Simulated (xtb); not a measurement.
# Run report: CH₁₁NSi₃, energy and gradient calculation

CH₁₁NSi₃, SMILES [SiH3]CN[SiH2][SiH3], computed with GFN1-xTB (xtb 6.7.1).

A bond length was changed on purpose from its optimised value.

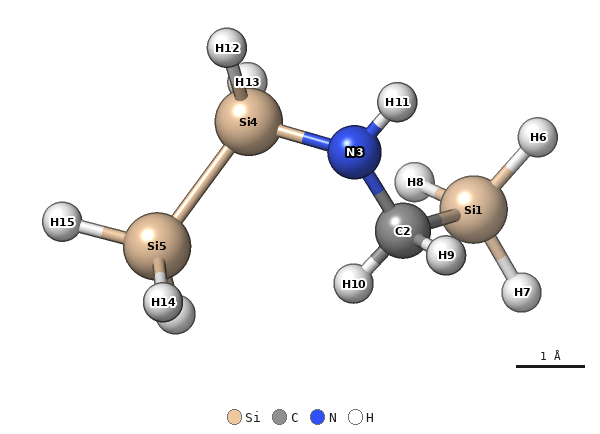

**Figure 1.** The structure (ball-and-stick view, seen at a tilt; atoms are numbered from 1 in the order of the input). Bond lengths as drawn: C–H 1.09 to 1.10 Å, C–N 1.45 Å, C–Si 1.91 Å, H–N 1.01 Å, H–Si 1.46 to 1.69 Å, N–Si 1.72 Å and Si–Si 2.30 Å.

**Input (input.xyz)**
```
16
start
Si    -0.702003    -1.929061    -1.619842
C      0.527037    -1.005531    -0.483392
N      0.678717     0.403279    -0.792452
Si    -0.316503     1.648099    -0.143722
Si    -0.410933     1.369919     2.140618
H     -0.246793    -1.782181    -3.005232
H     -0.717233    -3.340661    -1.237982
H     -2.032153    -1.339361    -1.475312
H      1.514717    -1.480331    -0.537342
H      0.203937    -1.081591     0.557388
H      1.025547     0.532769    -1.731532
H      0.372137     2.857529    -0.612192
H     -1.672373     1.703099    -0.739072
H      1.086330     1.134830     2.880360
H     -1.004583     2.542139     2.791728
H     -1.234793     0.226949     2.560908
```

**File .CHRG**
```
0
```

**File .UHF**
```
0
```

Run on 1 thread of Intel Xeon @ 2.50GHz (Skylake/Cascade Lake), 128 GiB of memory available, shared host.

Command:
```bash
xtb input.xyz --grad --gfn 1 > out.txt
```

**Log**
```
* xtb version 6.7.1
   ID    Z sym.   atoms
    1   14 Si     1, 4, 5
    2    6 C      2
    3    7 N      3
    4    1 H      6-16

           -------------------------------------------------
          |                Calculation Setup                |
           -------------------------------------------------

          program call               : xtb input.xyz --grad --gfn 1
          coordinate file            : input.xyz
          omp threads                :                     1

           -------------------------------------------------
          |                 G F N 1 - x T B                 |
           -------------------------------------------------

      * Hamiltonian:
        H0-scaling (s, p, d)           1.850000    2.250000    2.000000
        zeta-weighting                 0.000000
      * Dispersion:
        s8                             2.400000
        a1                             0.630000
        a2                             5.000000
        s9                             0.000000
      * Repulsion:
        kExp                           1.500000
        rExp                           1.000000
      * Coulomb:
        alpha                          2.000000
        third order                    atomic
        anisotropic                    false
      * Halogen bond correction:
        rad-scale                      1.300000
        damping                        0.440000

          ...................................................
          :                      SETUP                      :
          :.................................................:
          :  # basis functions                  60          :
          :  # atomic orbitals                  57          :
          :  # shells                           35          :
          :  # electrons                        32          :
          :  # halogen bonds                     0          :
          :  max. iterations                   250          :
          :  Hamiltonian                  GFN1-xTB          :
          :  restarted?                      false          :
          :  GBSA solvation                  false          :
          :  PC potential                    false          :
          :  electronic temp.          300.0000000     K    :
          :  accuracy                    1.0000000          :
          :  -> integral cutoff          0.2500000E+02      :
          :  -> integral neglect         0.1000000E-07      :
          :  -> SCF convergence          0.1000000E-05 Eh   :
          :  -> wf. convergence          0.2000000E-04 e    :
          :  Broyden damping             0.4000000          :
          :  net charge                          0          :
          :  unpaired electrons                  0          :
          ...................................................

 iter      E             dE          RMSdq      gap      omega  full diag
   1    -16.9147959 -0.169148E+02  0.593E+00    3.21       0.0  T
   2    -16.9612826 -0.464867E-01  0.356E+00    4.07       1.0  T
   3    -16.9610092  0.273341E-03  0.677E-01    3.78       1.0  T
   4    -16.9647483 -0.373911E-02  0.184E-01    4.02       1.0  T
   5    -16.9649546 -0.206229E-03  0.176E-02    3.98       1.4  T
   6    -16.9649573 -0.277267E-05  0.746E-03    3.98       3.4  T
   7    -16.9649574 -0.104010E-06  0.180E-03    3.98      13.9  T
   8    -16.9649575 -0.178561E-07  0.470E-04    3.98      53.2  T
   9    -16.9649575 -0.895138E-09  0.119E-04    3.98     209.8  T
  10    -16.9649575 -0.959375E-10  0.208E-05    3.98    1199.4  T

   *** convergence criteria satisfied after 10 iterations ***

         #    Occupation            Energy/Eh            Energy/eV
      -------------------------------------------------------------
         1        2.0000           -0.7544304             -20.5291
       ...           ...                  ...                  ...
        10        2.0000           -0.4785190             -13.0212
        11        2.0000           -0.4719074             -12.8413
        12        2.0000           -0.4653269             -12.6622
        13        2.0000           -0.4641315             -12.6297
        14        2.0000           -0.4607569             -12.5378
        15        2.0000           -0.4148933             -11.2898
        16        2.0000           -0.3975674             -10.8184 (HOMO)
        17                         -0.2514351              -6.8419 (LUMO)
        18                         -0.2496106              -6.7922
        19                         -0.2103028              -5.7226
        20                         -0.1904357              -5.1820
        21                         -0.1881958              -5.1211
       ...                                ...                  ...
        57                          1.5804124              43.0052
      -------------------------------------------------------------
                  HL-Gap            0.1461323 Eh            3.9765 eV
             Fermi-level           -0.3245013 Eh           -8.8301 eV

 SCC (total)                   0 d,  0 h,  0 min,  0.046 sec
 SCC setup                      ...        0 min,  0.000 sec (  0.434%)
 Dispersion                     ...        0 min,  0.000 sec (  0.209%)
 classical contributions        ...        0 min,  0.000 sec (  0.093%)
 integral evaluation            ...        0 min,  0.011 sec ( 22.652%)
 iterations                     ...        0 min,  0.011 sec ( 24.325%)
 molecular gradient             ...        0 min,  0.024 sec ( 51.307%)
 printout                       ...        0 min,  0.000 sec (  0.923%)

         :::::::::::::::::::::::::::::::::::::::::::::::::::::
         ::                     SUMMARY                     ::
         :::::::::::::::::::::::::::::::::::::::::::::::::::::
         :: total energy             -16.811618592375 Eh    ::
         :: gradient norm              0.073181541288 Eh/a0 ::
         :: HOMO-LUMO gap              3.976462547149 eV    ::
         ::.................................................::
         :: SCC energy               -16.964957455156 Eh    ::
         :: -> electrostatic           0.024087424712 Eh    ::
         :: repulsion energy           0.160263384309 Eh    ::
         :: dispersion energy         -0.006924521528 Eh    ::
         :: halogen bond corr.         0.000000000000 Eh    ::
         :: add. restraining           0.000000000000 Eh    ::
         :: total charge               0.000000000000 e     ::
         :::::::::::::::::::::::::::::::::::::::::::::::::::::

           -------------------------------------------------
          |                Property Printout                |
           -------------------------------------------------

    * Orbital Energies and Occupations

         #    Occupation            Energy/Eh            Energy/eV
      -------------------------------------------------------------
         1        2.0000           -0.7544304             -20.5291
       ...           ...                  ...                  ...
         4        2.0000           -0.6137437             -16.7008
         5        2.0000           -0.5900551             -16.0562
         6        2.0000           -0.5517135             -15.0129
         7        2.0000           -0.5199969             -14.1498
         8        2.0000           -0.5034908             -13.7007
         9        2.0000           -0.4794459             -13.0464
        10        2.0000           -0.4785190             -13.0212
        11        2.0000           -0.4719074             -12.8413
        12        2.0000           -0.4653269             -12.6622
        13        2.0000           -0.4641315             -12.6297
        14        2.0000           -0.4607569             -12.5378
        15        2.0000           -0.4148933             -11.2898
        16        2.0000           -0.3975674             -10.8184 (HOMO)
        17                         -0.2514351              -6.8419 (LUMO)
        18                         -0.2496106              -6.7922
        19                         -0.2103028              -5.7226
        20                         -0.1904357              -5.1820
        21                         -0.1881958              -5.1211
        22                         -0.1866854              -5.0800
        23                         -0.1782052              -4.8492
        24                         -0.1524908              -4.1495
        25                         -0.1358913              -3.6978
        26                         -0.1174435              -3.1958
        27                         -0.1033074              -2.8111
       ...                                ...                  ...
        57                          1.5804124              43.0052
      -------------------------------------------------------------
                  HL-Gap            0.1461323 Eh            3.9765 eV
             Fermi-level           -0.3245013 Eh           -8.8301 eV

  Mulliken/CM5 charges         n(s)   n(p)   n(d)
     1Si    0.24440 -0.05218   1.317  1.928  0.510
     2C     0.00078 -0.00722   1.004  2.995  0.000
     3N    -0.39818 -0.71741   1.445  3.953  0.000
     4Si    0.23885  0.09535   1.229  1.873  0.659
     5Si    0.18325 -0.03485   1.357  2.027  0.433
     6H    -0.07023  0.01476   1.070  0.000  0.000
     7H    -0.06900  0.01600   1.069  0.000  0.000
     8H    -0.06251  0.02340   1.063  0.000  0.000
     9H     0.03984  0.10668   0.960  0.000  0.000
    10H     0.05042  0.12244   0.950  0.000  0.000
    11H     0.21733  0.41674   0.783  0.000  0.000
    12H    -0.06903  0.01978   1.069  0.000  0.000
    13H    -0.07204  0.01261   1.072  0.000  0.000
    14H    -0.09367 -0.04439   1.094  0.000  0.000
    15H    -0.07002  0.01459   1.070  0.000  0.000
    16H    -0.07019  0.01370   1.070  0.000  0.000

Wiberg/Mayer (AO) data.
largest (>0.10) Wiberg bond orders for each atom

 ---------------------------------------------------------------------------
     #   Z sym  total        # sym  WBO       # sym  WBO       # sym  WBO
 ---------------------------------------------------------------------------
     1  14 Si   4.046 --     2 C    1.035     6 H    0.934     7 H    0.934
                             8 H    0.931
     2   6 C    3.919 --     1 Si   1.035     9 H    0.931    10 H    0.917
                             3 N    0.915
     3   7 N    3.270 --     4 Si   1.300     2 C    0.915    11 H    0.906
     4  14 Si   4.381 --     3 N    1.300     5 Si   1.009    12 H    0.913
                            13 H    0.900
     5  14 Si   3.915 --     4 Si   1.009    15 H    0.918    16 H    0.913
                            14 H    0.898
     6   1 H    0.989 --     1 Si   0.934
     7   1 H    0.990 --     1 Si   0.934
     8   1 H    0.991 --     1 Si   0.931
     9   1 H    1.008 --     2 C    0.931
    10   1 H    1.003 --     2 C    0.917
    11   1 H    0.956 --     3 N    0.906
    12   1 H    0.989 --     4 Si   0.913
    13   1 H    0.990 --     4 Si   0.900
    14   1 H    0.985 --     5 Si   0.898
    15   1 H    0.989 --     5 Si   0.918
    16   1 H    0.990 --     5 Si   0.913
 ---------------------------------------------------------------------------

Topologies differ in total number of bonds
Writing topology from bond orders to xtbtopo.mol

 dipole moment from electron density (au)
     X       Y       Z
   0.0919  -0.3699  -0.6931  total (Debye):    2.010

           -------------------------------------------------
          | TOTAL ENERGY              -16.811618592375 Eh   |
          | GRADIENT NORM               0.073181541288 Eh/α |
          | HOMO-LUMO GAP               3.976462547149 eV   |
           -------------------------------------------------

------------------------------------------------------------------------
------------------------------------------------------------------------
 total:
 *  cpu-time:     0 d,  0 h,  0 min,  0.065 sec
 * ratio c/w:     0.999 speedup
 SCF:
 *  cpu-time:     0 d,  0 h,  0 min,  0.047 sec
 * ratio c/w:     1.000 speedup
```

**Standard error**
```
normal termination of xtb
```

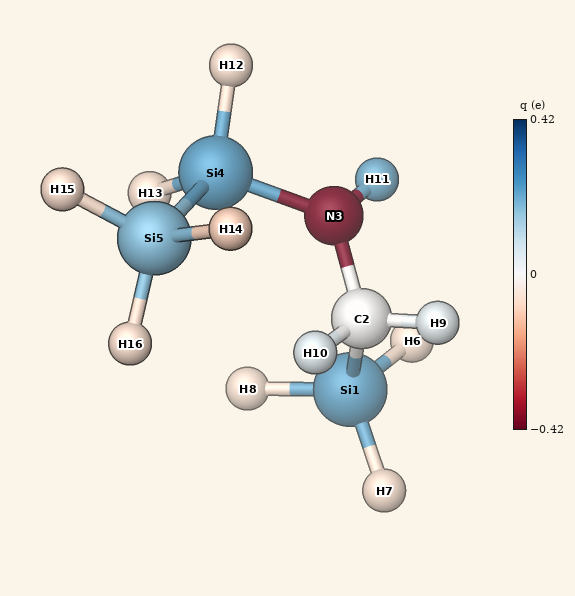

**Figure 2.** Mulliken charges, as the colour of each atom (ball-and-stick view, seen at a tilt; atoms are numbered from 1 in the order of the input). By element: Si +0.18 to +0.24, C 0.00, N −0.40 and H −0.09 to +0.22 e.

**Results in brief**

| quantity | value |
| --- | --- |
| outcome | converged |
| electrons treated | 32 |
| total energy | −16.811619 hartree |
| dispersion energy | −0.006925 hartree |
| basis functions | 60 |
| largest force | 2.294 eV/Å |
| HOMO | −10.82 eV |
| LUMO | −6.84 eV |
| dipole moment | 2.01 D |
| peak memory | 0.069 GiB |
